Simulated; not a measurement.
# Si$_{7}$Hg: what the fields show

```
CELL_PARAMETERS angstrom
7.62847 0.00000 0.00000
-3.81424 6.60645 0.00000
0.00000 0.00000 6.90218
ATOMIC_POSITIONS crystal
Si 0.50000 0.00000 0.00000
Si 0.00000 0.50000 0.00000
Si 0.50000 0.50000 0.00000
Si 0.33333 0.66667 0.00000
Si 0.66667 0.33333 0.00000
Si 0.00000 0.00000 0.34955
Si 0.00000 0.00000 0.65045
Hg 0.00000 0.00000 0.00000
```

Space group P6/mmm; a structure generated by program, which may or may not match a known phase.

These are results of DFT PBE, scalar-relativistic, plane waves, PAW, not measurements.

Core electrons are frozen (PAW), and the valence fields are smoothed inside the atomic spheres.

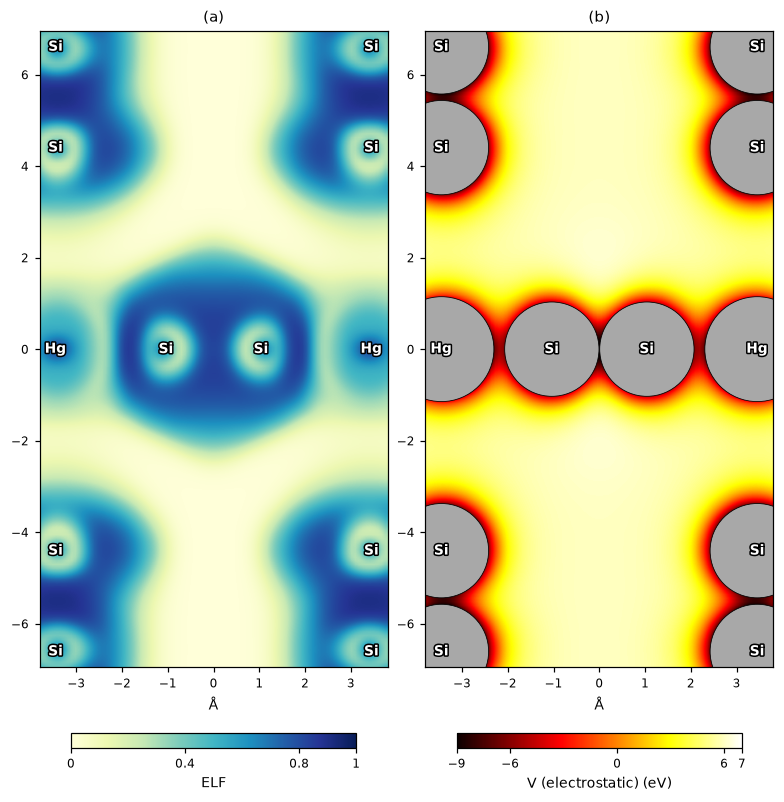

Figure 1. (a) electron localisation function; (b) electrostatic potential (local pseudopotential plus Hartree) felt by an electron on the (110) plane of the conventional cell. Grey discs cover the atomic cores in the potential map.

### Interpret the plot.

- The section cuts through Si and Hg sites.
- Si–Si (2.08 Å): the ELF peaks at about 0.80 between the atoms.
- Si–Hg (2.41 Å): the ELF peaks at about 0.85 in the valence shell of Si, 0.8 Å from its nucleus, and is about 0.45 at the midpoint.
- Si–Si (2.20 Å): the ELF peaks at about 0.90 between the atoms.
- The features right at Hg lie inside the PAW spheres, where the map follows smoothed inner orbitals and isn't to be read closely.
- Outside the cores the potential energy rises away from the atoms and is highest about 2.4 Å from the nearest atoms; its zero is arbitrary.

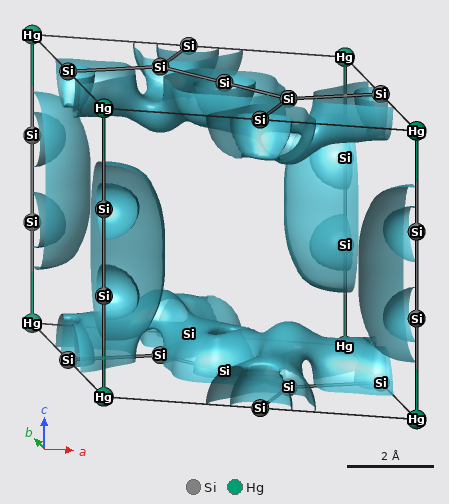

Figure 2. Isosurface of the ELF at 0.7 (cyan), seen slightly off an axis. Core shells and regions of very low density are left out. Sticks mark near contacts.

### Where are the electrons localised?

The ELF exceeds this value in one region between bonded Si–Si atoms and sheets that run through the cell in two directions, counted in one cell of 8 atoms. Any copies at cell faces, edges or corners count once.

### Metal or insulator at this level of theory?

It is gapless in this calculation (a metal or semimetal).

The PBE single point behind this (8 atoms in its input) took 3.1 min (wall time) on one thread of Intel Xeon Platinum 8581C (Emerald Rapids), with a peak memory of 1.3 GiB. The command was `dft run input.yaml --threads 1 --pin off --max-ram 2560MiB --backend cpu --events-out ev --progress --plain --runs-dir out`. The host was shared with other jobs. The program was a development build.
